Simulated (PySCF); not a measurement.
C6H13BOSi

```xyz
22

B     2.4796    0.4426   -0.7264
O     0.9108    0.1095   -0.4736
C     0.6410   -1.2571   -0.2102
C    -0.6116   -1.2571    0.6745
C    -1.8506   -1.0686   -0.1552
C    -2.1923    0.0831   -0.7251
Si   -1.1508    1.6411   -0.5505
C     0.2490    0.9301    0.5288
C    -0.3017   -0.0454    1.5556
H     2.4917    1.5976   -1.0082
H     3.0538    0.1915    0.2922
H     2.7850   -0.2689   -1.6290
H     0.5013   -1.7671   -1.1665
H     1.4871   -1.7111    0.3179
H    -0.6837   -2.1826    1.2492
H    -2.4566   -1.9569   -0.2897
H    -3.0993    0.1139   -1.3135
H    -0.5930    2.0719   -1.8267
H    -1.9047    2.6955    0.1398
H     0.9742    1.6232    0.9492
H     0.4459   -0.3096    2.3072
H    -1.1855    0.3438    2.0593
```

Geometry: GFN2-xTB.

The calculation used PBE0/pcSseg-1, SCF density, gas phase, non-relativistic (PySCF).

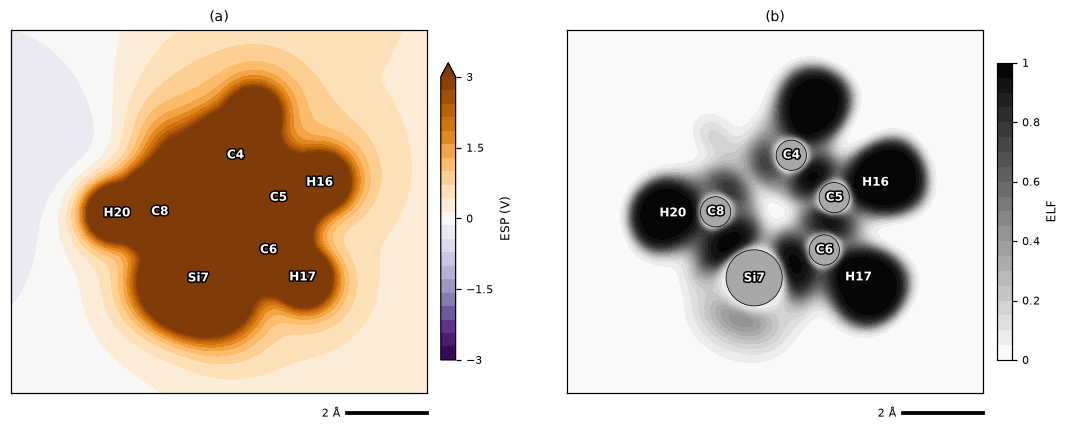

Figure 1. (a) electrostatic potential; (b) electron localisation function on the plane of atoms C6, Si7 and C8. Grey discs cover the atomic cores in the ELF map.

Q: What do the fields say about this system?

A: The plane passes through C, Si and H nuclei.
C–C (1.33 Å): the ELF peaks at about 0.90 between the atoms (a multiple bond).
C–Si (1.88 Å): the ELF peaks at about 0.95 between the atoms; a shared electron pair.
C–H (1.08 Å): the ELF climbs to about 1 towards the hydrogen, as it does in any bond to H; an ordinary covalent bond to hydrogen.
C–C (1.50 Å): the ELF peaks at about 0.95 between the atoms; a shared electron pair.
In this plane, outside the dense part of the molecule, the potential is most negative (−0.4 V) near H11, which lies off the plane.

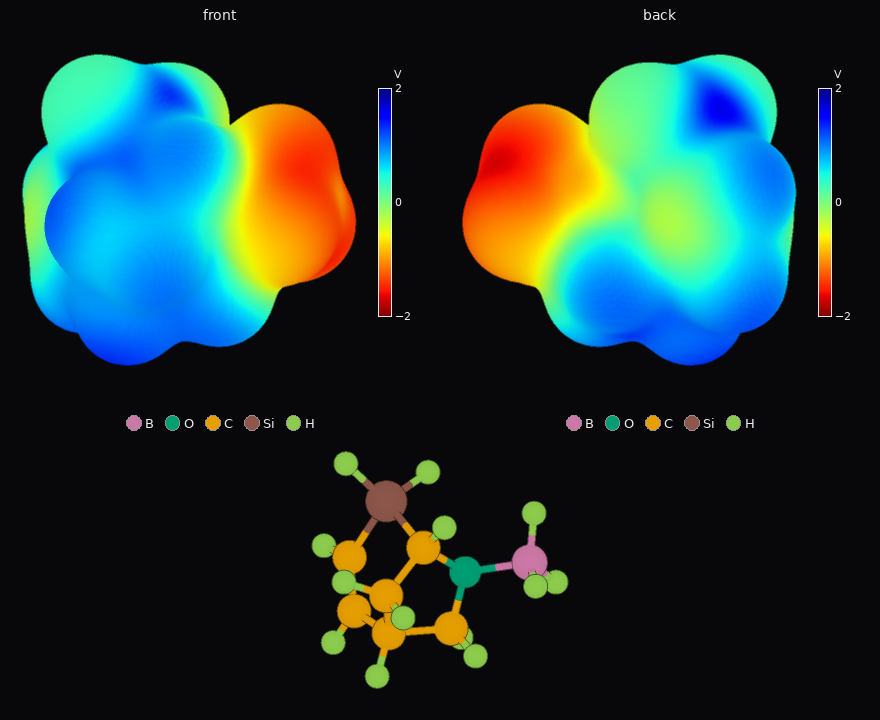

Figure 2. The electrostatic potential painted on the density surface at 0.002 e/bohr³, seen from the front and from behind; red is negative and blue positive. The bare structure is drawn below in the same view.

Q: Which sites attract a positive test charge, and which a negative one?

A: A positive charge is drawn to the negative regions and a negative charge to the positive ones. The most negative region (about −1.6 V, or −37 kcal/mol for a unit charge) lies over H10, the most positive (about +1.5 V, or +35 kcal/mol for a unit charge) over Si7.

Q: How polar is the molecule by this calculation?

A: Its dipole moment is 5.47 D.

Time and hardware: the PBE0/pcSseg-1 NMR shielding run behind this (22 atoms in its input) needed 59 s on one thread of Arm Neoverse V1, with a peak memory of 1.1 GiB. The host was shared, so the time is rough.
